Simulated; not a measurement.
# Y on W(110): change of the work function

Aim: the work function of W(110) at several coverages of Y (hollow site), and the dipole that each adsorbate carries.

Calculated with an electronic-structure code; plane-wave DFT, PBE, built-in PAW.

## (1) The structure

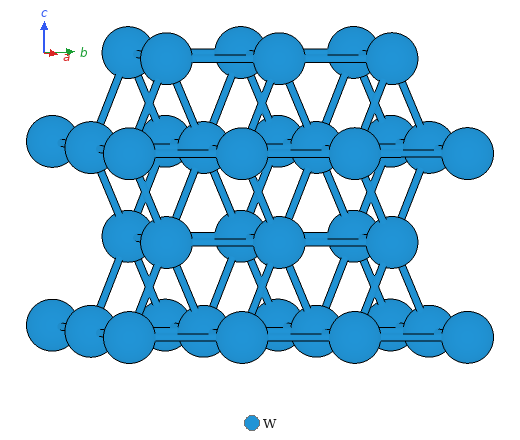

The starting structure, seen from the side, with the c axis up (tungsten blue). 2×3×1 cells are drawn. Some periodic images of atoms are drawn too.

The cell holds 4 atoms: 4 W. Cell: a = 2.737 Å, b = 2.737 Å, c = 24.703 Å, α = 90.0°, β = 90.0°, γ = 70.5°. Vacuum lies along c.

## (2) The clean slab

The bare slab comes first, as the zero from which every change is counted. The two lowest layers are held at bulk places and the upper ones relax. The dipole correction removes the false field that a one-sided slab makes across the periodic vacuum, so each face gets a flat vacuum level of its own.

The input, input.yaml:

```yaml
crystal:
  lattice:
    - [2.2344574285, -1.58, 0.0]
    - [2.2344574285, 1.58, 0.0]
    - [0.0, 0.0, 24.7033722856]
  atoms:
    - { symbol: W, position: [0.0, 0.0, 0.3643227287] }
    - { symbol: W, position: [0.5, 0.5, 0.4547742429] }
    - { symbol: W, position: [0.0, 0.0, 0.5452257571] }
    - { symbol: W, position: [0.5, 0.5, 0.6356772713] }
kpoints:
  mp_grid: { grid: [12, 12, 1] }
hamiltonian:
  xc: pbe
scf:
  occupations: { method: fermi_dirac, width: 0.1 }
  convergence: { dr2_threshold: 1.0e-08 }
efield:
  axis: 3
  dipole_correction: true
  ramp_position: 0.97
  ramp_width: 0.06
relax:
  f_tol: 0.02
  max_steps: 60
  constraints: [{ sites: [0, 1] }]
output:
  write_potential: true
  write_density: true
  volumetric_format: npy
```

Command:

```
> dft run input.yaml --threads 4 --pin off --max-ram 6144MiB --backend cpu --events-out ev --progress --plain --runs-dir out
```

Numbers of over 12 decimals in the logs are rounded to 6 here.

The log of the run:

```text
Engine: dft, aarch64-unknown-linux-gnu
Pseudopotentials: kind: paw
Pseudopotential: W, paw, valence charge 14, recommended cutoff 420 eV (normal), W.paw
Functional definition: PBE
  parameter kappa = 0.804
  parameter beta = 0.066725
  exchange = pbe_x(kappa = kappa, mu = beta*pi^2/3)
  correlation = pbe_c(beta = beta)
Crystal: 4 atoms, lattice volume = 174.428 Å³
Basis set: ecut = 420 eV, 3461 PW (Γ), exchange–correlation on 40×40×360 points (8 copies of the dense FFT grid, shifted against one another)
Bands: 34, of which v1, the nominal top of the filled ones, is band 28 counted from 1 (27 counted from 0)
Symmetry: 4 space group operations
k-points: 43 of 144
Non-local potential: W, projectors of the file, l = 0: 3, l = 1: 2, l = 2: 2, l = 3: 1
PAW form: soft (Blöchl's): semilocal exchange-correlation on the pseudo side does not see the compensation charge
PAW one-centre angular grid: W, 590 points (default); XC on 64 Gauss nodes
Initial density: superposition of atomic densities (neutral atoms: chi_scale 0, normalization atom), corrected by the library's trained network
Initial wavefunctions: pseudopotential atomic-orbital guess
Functional: x = pbe(κ = 0.804, μ = 0.219515), c = pbe(β = 0.066725)
SCF iter   1: F=—  HF=-41536.547941 eV  |F-HF|=—  |Δ(HF+E_count)|=         —  Δρ=9.69e-3  dr2=1.99e0  ethr=1.77e-3  p=0.000 e·Å  D=4.83e-14 V/Å  ΔV_dip=-0.00 eV  dr2_dipole=2.75e-7  V_vac-E_F(+/−)=5.06/5.06 eV  ⟨swp⟩=7.9  Hψ=15776  notcnv=0  defer=16
efield: sawtooth ramp at fractional position 0.9700 (set: `efield.ramp_position`, or a place that a band, a saddle search or an elastic batch's reference lends), width 0.0600; the density the first Hamiltonian is built on has a dipole p = 0.000 e·Å; the dipole correction subtracts the counter field D = 4.83e-14 V/Å, which shifts the + side's vacuum level by -0.00 eV against the − side's; the planar-averaged density in the ramp window peaks in size at 1.1e-5 e/Å³
automatic band count: the SCF goes on with 40 bands, as 34 were too few: the levels above may hold too much charge
preconditioner: auto → LDOS  [metal: Δε(μ)=0.044 eV  Ē_g=6.098 eV  σ=0.100 eV  W_gap=0.11  n_scr=16 (ndim 8)  ℏωp=13.8 eV  f_vac=0.562  D(μ)=3.18/eV (n_scr^D=14)  β→1.0]
SCF iter   2: F=—  HF=-41536.463454 eV  |F-HF|=—  |Δ(HF+E_count)|=   8.45e-2  Δρ=3.80e-3  dr2=1.53e-1  ethr=1.77e-3  p=-0.000 e·Å  D=-1.41e-5 V/Å  ΔV_dip=0.00 eV  dr2_dipole=9.40e-8  V_vac-E_F(+/−)=4.91/4.91 eV  ⟨swp⟩=2.0  Hψ=2409  notcnv=0  defer=46
SCF iter   3: F=—  HF=-41536.454051 eV  |F-HF|=—  |Δ(HF+E_count)|=   9.40e-3  Δρ=7.33e-4  dr2=4.77e-3  ethr=2.73e-4  p=-0.000 e·Å  D=-5.84e-6 V/Å  ΔV_dip=0.00 eV  dr2_dipole=2.39e-8  V_vac-E_F(+/−)=4.90/4.90 eV  ⟨swp⟩=1.9  Hψ=2195  notcnv=0  defer=48
SCF iter   4: F=—  HF=-41536.453645 eV  |F-HF|=—  |Δ(HF+E_count)|=   4.05e-4  Δρ=2.26e-4  dr2=2.83e-4  ethr=8.51e-6  p=-0.000 e·Å  D=-2.80e-6 V/Å  ΔV_dip=0.00 eV  dr2_dipole=3.72e-9  V_vac-E_F(+/−)=4.90/4.90 eV  ⟨swp⟩=2.2  Hψ=2210  notcnv=0  defer=48
SCF iter   5: F=—  HF=-41536.453613 eV  |F-HF|=—  |Δ(HF+E_count)|=   3.19e-5  Δρ=8.21e-5  dr2=9.88e-6  ethr=5.05e-7  p=-0.000 e·Å  D=-1.59e-6 V/Å  ΔV_dip=0.00 eV  dr2_dipole=4.22e-10  V_vac-E_F(+/−)=4.90/4.90 eV  ⟨swp⟩=2.8  Hψ=2489  notcnv=0  defer=48
SCF iter   6: F=—  HF=-41536.453677 eV  |F-HF|=—  |Δ(HF+E_count)|=   6.37e-5  Δρ=1.85e-5  dr2=1.78e-6  ethr=1.76e-8  p=-0.000 e·Å  D=-3.90e-7 V/Å  ΔV_dip=0.00 eV  dr2_dipole=1.89e-13  V_vac-E_F(+/−)=4.90/4.90 eV  ⟨swp⟩=3.0  Hψ=2817  notcnv=0  defer=46
SCF iter   7: F=—  HF=-41536.453677 eV  |F-HF|=—  |Δ(HF+E_count)|=   1.78e-7  Δρ=5.89e-6  dr2=9.96e-8  ethr=3.18e-9  p=-0.000 e·Å  D=-1.01e-7 V/Å  ΔV_dip=0.00 eV  dr2_dipole=4.45e-13  V_vac-E_F(+/−)=4.90/4.90 eV  ⟨swp⟩=2.1  Hψ=2209  notcnv=0  defer=46
SCF iter   8: F=—  HF=-41536.453677 eV  |F-HF|=—  |Δ(HF+E_count)|=   1.72e-7  Δρ=2.08e-6  dr2=1.13e-8  ethr=1.79e-11  p=-0.000 e·Å  D=-4.92e-8 V/Å  ΔV_dip=0.00 eV  dr2_dipole=1.60e-13  V_vac-E_F(+/−)=4.90/4.90 eV  ⟨swp⟩=12.3  Hψ=12544  notcnv=0
SCF iter   9: F=-41536.453677 eV  HF=-41536.453677 eV  |F-HF|=3.00e-9  |Δ(HF+E_count)|=   2.46e-9  Δρ=6.34e-7  dr2=1.01e-9  ethr=1.79e-11  p=-0.000 e·Å  D=-1.29e-8 V/Å  ΔV_dip=0.00 eV  dr2_dipole=2.00e-15  V_vac-E_F(+/−)=4.90/4.90 eV  ⟨swp⟩=10.8  Hψ=10717  notcnv=0
SCF 1 converged in 9 iterations: F = -41536.453677 eV  dr2 = 1.01e-9
  greatest PAW one-centre occupation: 1.000 electrons in one spin orbital (limit 2), on the W atom at site 0 (counted from 0), in its partial waves of l = 0
relax step   1: F+E_penalty+E_count = -41536.45367728 eV  Δ(F+E_penalty+E_count) = +0.000e0 eV  max|allowed force component| = 6.535e-1 eV/Å  Δτ_max = 0.0000 Å  (9 SCF iters, accepted)
Bands: 40, of which v1, the nominal top of the filled ones, is band 28 counted from 1 (27 counted from 0)
Initial density: handed on by an earlier stage of this run
Initial wavefunctions: those handed on with the density
iter 1 solved again at ethr=9.58e-4 eV; its pass at ethr=3.10e-3 eV (dr2=5.36e-1 eV) is discarded
SCF iter   1: F=—  HF=-41536.451066 eV  |F-HF|=—  |Δ(HF+E_count)|=         —  Δρ=7.55e-3  dr2=5.51e-1  ethr=9.58e-4  p=-0.000 e·Å  D=-4.95e-7 V/Å  ΔV_dip=0.00 eV  dr2_dipole=8.25e-2  V_vac-E_F(+/−)=4.92/4.92 eV  ⟨swp⟩=1.6  Hψ=6453  notcnv=0  defer=49
efield: sawtooth ramp at fractional position 0.9700 (set: `efield.ramp_position`, or a place that a band, a saddle search or an elastic batch's reference lends), width 0.0600; the density the first Hamiltonian is built on has a dipole p = -0.000 e·Å; the dipole correction subtracts the counter field D = -4.95e-7 V/Å, which shifts the + side's vacuum level by +0.00 eV against the − side's; the planar-averaged density in the ramp window peaks in size at 4.2e-6 e/Å³
preconditioner: auto → LDOS  [metal: Δε(μ)=0.008 eV  Ē_g=6.108 eV  σ=0.100 eV  W_gap=0.02  n_scr=16 (ndim 8)  ℏωp=13.8 eV  f_vac=0.561  D(μ)=3.03/eV (n_scr^D=12)  β→1.0]
SCF iter   2: F=—  HF=-41536.439070 eV  |F-HF|=—  |Δ(HF+E_count)|=   1.20e-2  Δρ=5.12e-3  dr2=1.98e-1  ethr=9.58e-4  p=0.007 e·Å  D=7.37e-3 V/Å  ΔV_dip=-0.18 eV  dr2_dipole=2.51e-3  V_vac-E_F(+/−)=4.72/4.90 eV  ⟨swp⟩=2.7  Hψ=2768  notcnv=0  defer=49
SCF iter   3: F=—  HF=-41536.411545 eV  |F-HF|=—  |Δ(HF+E_count)|=   2.75e-2  Δρ=1.14e-3  dr2=8.39e-3  ethr=3.53e-4  p=0.005 e·Å  D=5.11e-3 V/Å  ΔV_dip=-0.13 eV  dr2_dipole=6.86e-5  V_vac-E_F(+/−)=4.79/4.91 eV  ⟨swp⟩=2.4  Hψ=2949  notcnv=0  defer=49
[...]
SCF iter   4: F=—  HF=-41536.466251 eV  |F-HF|=—  |Δ(HF+E_count)|=   1.02e-3  Δρ=1.79e-4  dr2=1.18e-4  ethr=9.14e-6  p=0.004 e·Å  D=3.68e-3 V/Å  ΔV_dip=-0.09 eV  dr2_dipole=5.75e-7  V_vac-E_F(+/−)=4.81/4.90 eV  ⟨swp⟩=2.5  Hψ=2483  notcnv=0  defer=49
SCF iter   5: F=—  HF=-41536.466259 eV  |F-HF|=—  |Δ(HF+E_count)|=   8.38e-6  Δρ=5.43e-5  dr2=8.97e-6  ethr=2.11e-7  p=0.003 e·Å  D=3.19e-3 V/Å  ΔV_dip=-0.08 eV  dr2_dipole=8.65e-7  V_vac-E_F(+/−)=4.82/4.90 eV  ⟨swp⟩=2.2  Hψ=2723  notcnv=0  defer=49
SCF iter   6: F=—  HF=-41536.466316 eV  |F-HF|=—  |Δ(HF+E_count)|=   5.67e-5  Δρ=1.68e-5  dr2=2.41e-6  ethr=1.60e-8  p=0.003 e·Å  D=2.93e-3 V/Å  ΔV_dip=-0.07 eV  dr2_dipole=2.51e-8  V_vac-E_F(+/−)=4.83/4.90 eV  ⟨swp⟩=2.8  Hψ=3011  notcnv=0  defer=49
SCF iter   7: F=—  HF=-41536.466316 eV  |F-HF|=—  |Δ(HF+E_count)|=   9.86e-8  Δρ=6.68e-6  dr2=1.22e-7  ethr=4.30e-9  p=0.003 e·Å  D=2.81e-3 V/Å  ΔV_dip=-0.07 eV  dr2_dipole=1.62e-9  V_vac-E_F(+/−)=4.83/4.90 eV  ⟨swp⟩=2.0  Hψ=2145  notcnv=0  defer=49
SCF iter   8: F=—  HF=-41536.466316 eV  |F-HF|=—  |Δ(HF+E_count)|=   1.35e-7  Δρ=2.67e-6  dr2=2.97e-8  ethr=2.18e-10  p=0.003 e·Å  D=2.77e-3 V/Å  ΔV_dip=-0.07 eV  dr2_dipole=8.21e-10  V_vac-E_F(+/−)=4.83/4.90 eV  ⟨swp⟩=3.0  Hψ=3074  notcnv=0  defer=49
SCF iter   9: F=-41536.466316 eV  HF=-41536.466316 eV  |F-HF|=3.78e-9  |Δ(HF+E_count)|=   1.99e-8  Δρ=7.34e-7  dr2=1.32e-9  ethr=1.79e-11  p=0.003 e·Å  D=2.76e-3 V/Å  ΔV_dip=-0.07 eV  dr2_dipole=4.87e-13  V_vac-E_F(+/−)=4.83/4.90 eV  ⟨swp⟩=11.2  Hψ=11212  notcnv=0
SCF 3 converged in 9 iterations: F = -41536.466316 eV  dr2 = 1.32e-9
relax step   3: F+E_penalty+E_count = -41536.46631625 eV  Δ(F+E_penalty+E_count) = -1.264e-2 eV  max|allowed force component| = 9.000e-2 eV/Å  Δτ_max = 0.0345 Å  (9 SCF iters, accepted)
SCF iter   1: F=—  HF=-41536.467007 eV  |F-HF|=—  |Δ(HF+E_count)|=         —  Δρ=7.95e-4  dr2=4.51e-3  ethr=1.73e-4  p=0.003 e·Å  D=2.76e-3 V/Å  ΔV_dip=-0.07 eV  dr2_dipole=5.29e-4  V_vac-E_F(+/−)=4.83/4.90 eV  ⟨swp⟩=2.1  Hψ=2956  notcnv=0  defer=49
efield: sawtooth ramp at fractional position 0.9700 (set: `efield.ramp_position`, or a place that a band, a saddle search or an elastic batch's reference lends), width 0.0600; the density the first Hamiltonian is built on has a dipole p = 0.003 e·Å; the dipole correction subtracts the counter field D = 2.76e-3 V/Å, which shifts the + side's vacuum level by -0.07 eV against the − side's; the planar-averaged density in the ramp window peaks in size at 2.5e-6 e/Å³
preconditioner: auto → LDOS  [metal: Δε(μ)=0.042 eV  Ē_g=6.069 eV  σ=0.100 eV  W_gap=0.10  n_scr=16 (ndim 8)  ℏωp=13.8 eV  f_vac=0.561  D(μ)=3.08/eV (n_scr^D=14)  β→1.0]
SCF iter   2: F=—  HF=-41536.466780 eV  |F-HF|=—  |Δ(HF+E_count)|=   2.28e-4  Δρ=3.58e-4  dr2=1.22e-3  ethr=8.05e-6  p=0.002 e·Å  D=2.05e-3 V/Å  ΔV_dip=-0.05 eV  dr2_dipole=4.65e-5  V_vac-E_F(+/−)=4.85/4.90 eV  ⟨swp⟩=2.0  Hψ=2582  notcnv=0  defer=49
SCF iter   3: F=—  HF=-41536.466694 eV  |F-HF|=—  |Δ(HF+E_count)|=   8.63e-5  Δρ=1.37e-4  dr2=1.44e-4  ethr=2.17e-6  p=0.002 e·Å  D=2.31e-3 V/Å  ΔV_dip=-0.06 eV  dr2_dipole=1.26e-5  V_vac-E_F(+/−)=4.84/4.90 eV  ⟨swp⟩=2.0  Hψ=2277  notcnv=0  defer=49
SCF iter   4: F=—  HF=-41536.466671 eV  |F-HF|=—  |Δ(HF+E_count)|=   2.26e-5  Δρ=3.26e-5  dr2=6.82e-6  ethr=2.57e-7  p=0.002 e·Å  D=2.20e-3 V/Å  ΔV_dip=-0.05 eV  dr2_dipole=8.21e-7  V_vac-E_F(+/−)=4.84/4.90 eV  ⟨swp⟩=3.4  Hψ=3097  notcnv=0  defer=49
SCF iter   5: F=—  HF=-41536.466723 eV  |F-HF|=—  |Δ(HF+E_count)|=   5.19e-5  Δρ=1.10e-5  dr2=2.53e-7  ethr=1.22e-8  p=0.002 e·Å  D=2.19e-3 V/Å  ΔV_dip=-0.05 eV  dr2_dipole=5.45e-9  V_vac-E_F(+/−)=4.84/4.90 eV  ⟨swp⟩=2.5  Hψ=2375  notcnv=0  defer=49
SCF iter   6: F=—  HF=-41536.466723 eV  |F-HF|=—  |Δ(HF+E_count)|=   2.64e-7  Δρ=4.53e-6  dr2=3.51e-8  ethr=4.52e-10  p=0.002 e·Å  D=2.20e-3 V/Å  ΔV_dip=-0.05 eV  dr2_dipole=1.76e-10  V_vac-E_F(+/−)=4.84/4.90 eV  ⟨swp⟩=2.8  Hψ=3016  notcnv=0  defer=49
SCF iter   7: F=-41536.466723 eV  HF=-41536.466723 eV  |F-HF|=5.62e-9  |Δ(HF+E_count)|=   7.87e-8  Δρ=1.73e-6  dr2=9.37e-9  ethr=1.79e-11  p=0.002 e·Å  D=2.20e-3 V/Å  ΔV_dip=-0.05 eV  dr2_dipole=1.47e-12  V_vac-E_F(+/−)=4.84/4.90 eV  ⟨swp⟩=11.5  Hψ=11417  notcnv=0
SCF 4 converged in 7 iterations: F = -41536.466723 eV  dr2 = 9.37e-9
relax step   4: F+E_penalty+E_count = -41536.46672319 eV  Δ(F+E_penalty+E_count) = -4.069e-4 eV  max|allowed force component| = 1.129e-2 eV/Å  Δτ_max = 0.0139 Å  (7 SCF iters, accepted)
NSCF: frozen V_eff on 43 k-points
the band table was solved once a step of the walk had ended and its energy, with any forces and stress, was formed, with the checks that follow a solve (9077 applications of the Hamiltonian). They found nothing against the state; the energy, forces and stress were not computed again (output.eigenvalues in the input reference)
WARN: The output density's exchange-correlation potential varies sharply where the density is thin. Do not read a vacuum level from v_tot or v_xc, or from such a field of the output density. On a cell that repeats whose density bears no net charge and no dipole along the vacuum's axis use v_es (v_loc + v_h of the components); under efield.dipole_correction with no amplitude use v_es + v_field, which holds any externa [...]
SCF converged after 7 iterations
Free energy (F): -41536.466723 eV
Harris-Foulkes:  -41536.466723 eV  (|F-HF|=5.62e-9)
Internal energy: -41536.366955 eV  (E = F + TS)
E sigma→0 (E₀):  -41536.416839 eV
Entropy (-TS):   -0.099768 eV (-24.942 meV/atom)
Fermi energy:    5.203880 eV
Dipole field:    D = 0.002197 V/Å  (p = 0.002118 e·Å, saw-weighted, corrected)
Work function:   Φ+ = 4.8447 eV   Φ− = 4.8989 eV
Levels:          The Fermi level and band energies are counted from a zero that moves with the ramp; work functions are not
--- Per-component energies (eV) ---
  E_band       = -1291.057252
  E_kinetic    = 1792.505389
  E_local      = -71121.557986  (includes V_loc(G=0)·N_el)
  E_nonlocal   = 4.576205
  E_hartree    = 34741.224857
  E_xc         = -1063.352008
  E_vxc        = -949.335307  (∫ρ·V_xc dr)
  E_paw        = -34249.938996  (= ΣΔE_a)
  E_vpaw       = -499.704010  (= ΣTr[D̂ρ^β])
  E_aug_tail   = -0.000235  (compensation charges beyond the density's cutoff)
  E_efield     = 0.000002  (sawtooth field / dipole correction)
  E_vefield    = -0.001025  (∫n·V_field dr)
  E_ewald      = 28360.175817
  E_smearing   = -0.099768  (= −TS)
  E_closure    = 0.000000  (closes the sum)
  Σ components = -41536.466723   (vs F -41536.466723, Δ=0.00e0)
--- Forces (eV/Å), atoms counted from 1 ---
  atom   1  W      0.00000000     0.00000000     0.36117719
  atom   2  W      0.00000000    -0.00000000    -0.34159745
  atom   3  W      0.00000000    -0.00000000    -0.00830039
  atom   4  W      0.00000000    -0.00000000    -0.01129452
  max |Σ_I F_I| component: 1.52e-5 eV/Å
--- Band table (eV; the first three rows and the last of 43) ---
  k-point 0: bands = [... 24 lower, 3.7540, 3.7892, 3.9762, 4.5401, 4.8127, 5.7605, 6.0199, 6.9297, ... 8 higher]
  k-point 1: bands = [... 24 lower, 3.5720, 3.7614, 4.1231, 4.4811, 4.8136, 5.3411, 6.2452, 6.7515, ... 8 higher]
  k-point 2: bands = [... 24 lower, 3.3977, 3.5331, 3.9616, 4.3822, 4.9156, 5.2947, 6.6226, 6.6532, ... 8 higher]
  k-point 42: bands = [... 24 lower, 3.7933, 5.7375, 5.8442, 6.2645, 6.3571, 6.8712, 7.2505, 8.8378, ... 8 higher]
--- Relaxed structure (4 steps of the walk, 3 accepted, 0 SCFs on fresh bases) ---
  F+E_penalty+E_count = -41536.46672319 eV   max|allowed force component| = 1.129e-2 eV/Å
  atoms:
    - { symbol: W, position: [0.0, 0.0, 0.3643227287] }
    - { symbol: W, position: [0.5, 0.5, 0.4547742429] }
    - { symbol: W, position: [-6.653932873616286e-19, 6.653932873616286e-19, 0.546759] }
    - { symbol: W, position: [0.5, 0.5, 0.635499] }
```

It took 24 s on 4 threads of Arm Neoverse V2, shared host; peak memory 0.58 GiB.

Relaxation path:

```tsv
step	energy less that of the first step (eV)	largest force component (eV/Å)
1	0.0000	0.6535
2	0.0440	1.3654
3	-0.0126	0.0900
4	-0.0130	0.0113
```

Relaxation step 2 was tried and not accepted.

The run keeps the 4 symmetry operations that it works with, so distortions that break them were not tested.

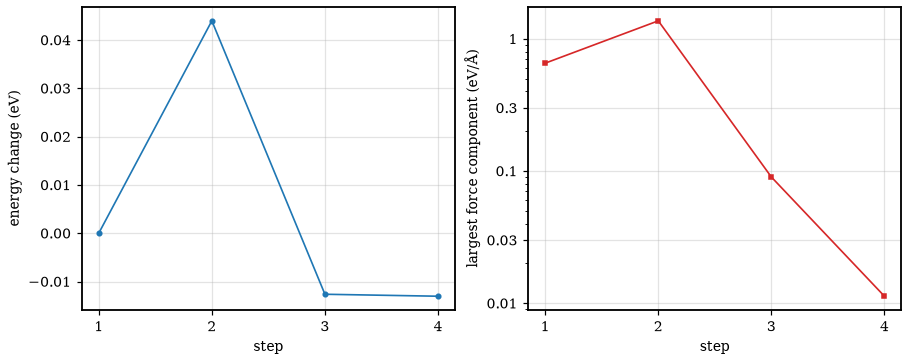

Energy and largest force along the relaxation.

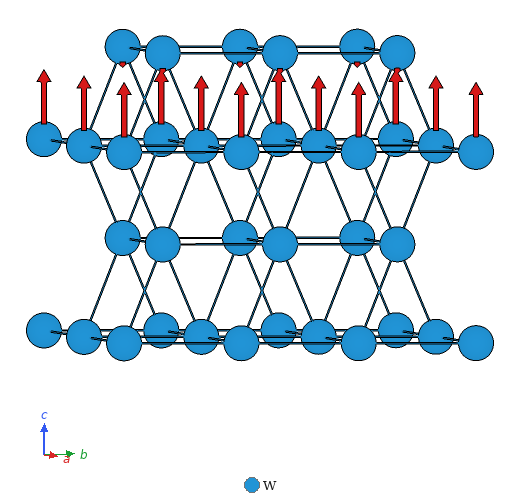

Displacements in the relaxation, exaggerated; the longest in the cell stands for 0.04 Å. 2×3×1 cells are drawn. Some periodic images of atoms are drawn too.

The atoms that moved most (Å):

```tsv
atom	dx	dy	dz	length
W3	0.000	0.000	0.038	0.038
```

The relaxed structure:

```xyz
4
Lattice="2.2345 -1.5800 0.0000 2.2345 1.5800 0.0000 0.0000 0.0000 24.7034" Properties=species:S:1:pos:R:3
W     0.0000    0.0000    9.0000
W     2.2345    0.0000   11.2345
W     0.0000    0.0000   13.5068
W     2.2345    0.0000   15.6990
```

Numbers from this step:

| Property | Result |
| --- | --- |
| energy at zero smearing | -41536.4168 eV |
| work function, upper face | 4.845 eV |
| work function, lower face | 4.899 eV |
| dipole along the normal | 0.002118 e·Å |
| step between the vacuum levels | -0.05427 eV |

Running mean over 2.234 Å of the planar mean; the ramp of the sawtooth is left out. Electron's electrostatic potential energy less the Fermi level against z:

```tsv
z (Å)	electron's electrostatic potential energy less the Fermi level (eV)
4	4.90
5	4.89
6	4.75
7	3.30
8	-5.75
9	-12.2
10	-12.6
11	-12.7
12	-12.5
13	-12.6
14	-13.0
15	-12.9
16	-11.5
17	-2.27
18	4.06
19	4.78
20	4.84
21	4.84
```

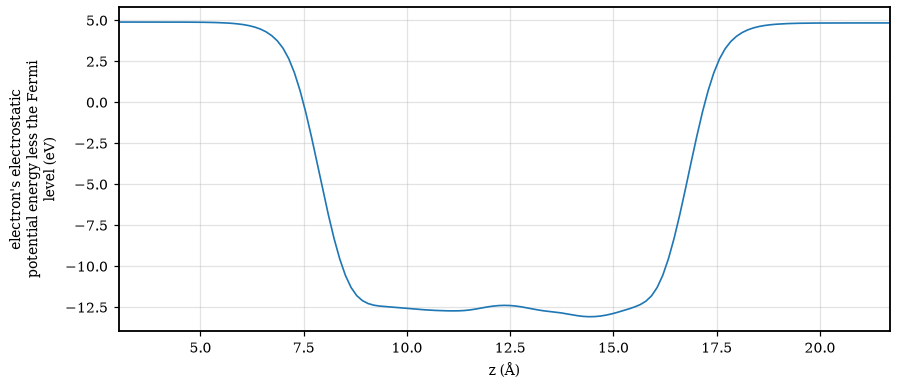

Electron's electrostatic potential energy less the Fermi level, plotted against z.

The relaxation took 4 steps and lowered the energy by 0.013 eV; the largest force on the free atoms ends at 0.011 eV/Å.

The work function of the upper face is 4.84 eV.

[end of part 1 of 5]

[Logs are printed without paths, hosts, clocks, repeated set-up lines and the standing remarks that a program may print on its own settings, such as how far it seeks lower states.]

[Hosts, paths, dates, database ids (printed as entryN), source tags and the programs' standing remarks are cut or masked in the printed files.]

[Maps of the electrostatic potential energy from the program leave out the sawtooth potential of an applied field or a dipole correction, so their vacuum need not be flat; planar profiles and work functions include it.]
